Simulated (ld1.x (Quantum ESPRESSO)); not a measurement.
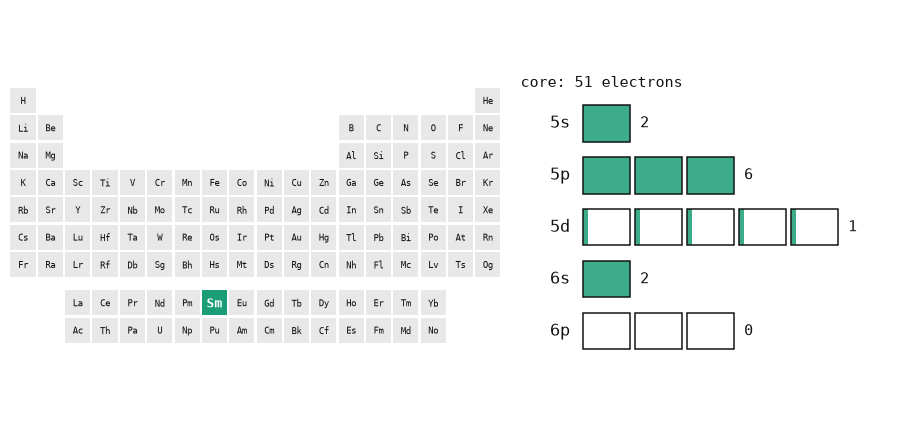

**Figure 1.** Left, the place of samarium in the periodic table; right, the valence shells of the reference configuration: a box for each of the 2l + 1 orbitals, shaded by the share of the shell that is filled, with the electron count at the right. The shells are those of the unaltered input.

## Sm: pseudopotential generation

Samarium (Sm, Z = 62), core [Kr] 4d10 4f5, reference valence 5s2 5p6 5d1 6s2 6p0, valence charge 11. (This line and the method describe the unaltered input from which the odd one was made.) Level asked for: TM semilocal potential, revPBE, scalar-relativistic, made with ld1.x (Quantum ESPRESSO) 7.5.

### Input file
```
 &input
   title='Sm', zed=62., rel=1, dft='REVPBE', iswitch=3, isic=1,
   config='[Xe] 4f5 5d1 6s2 6p0',
   nld=3, rlderiv=2.85, eminld=-5.0, emaxld=5.0, deld=0.02
 /
 &inputp
   pseudotype=1, tm=.true., lloc=1,
   nlcc=.true., rcore=0.75,
   file_pseudopw='Sm.pp', file_wfcaegen='ae.wfc', file_wfcncgen='nc.wfc'
 /
3
5S  1  0   2.00   0.00  1.60  1.60  0.0
5D  3  2   1.00   0.00  2.60  2.60  0.0
5P  2  1   6.00   0.00  2.15  2.15  0.0
 &test
   configts(1)='5s2 5p6 5d1 6s2 6p0'
 /
```

Hardware: 1 CPU thread, shared host.

Command:
```bash
ld1.x < Sm.in > Sm.out
```

### The program's output
```
     Program LD1 v.7.5

 %%%%%%%%%%%%%%%%%%%%%%%%%%%%%%%%%%%%%%%%%%%%%%%%%%%%%%%%%%%%%%%%%%%%%%%%%%%%%%
     Error in routine ld1_readin (1):
     SIC available with all-electron only
 %%%%%%%%%%%%%%%%%%%%%%%%%%%%%%%%%%%%%%%%%%%%%%%%%%%%%%%%%%%%%%%%%%%%%%%%%%%%%%

     stopping ...
```

### Outcome

- outcome: refused by the program

### What went wrong

One thing in this input was made wrong on purpose: self-interaction correction asked for in a generation. The generator stopped with the message “ld1_readin: SIC available with all-electron only”. The open f shell is frozen into the core, so the potential fits one valence alone and carries no f magnetism.

Time and hardware: the calculation behind this lasted 0.49 s of wall time on one thread (processor not recorded).
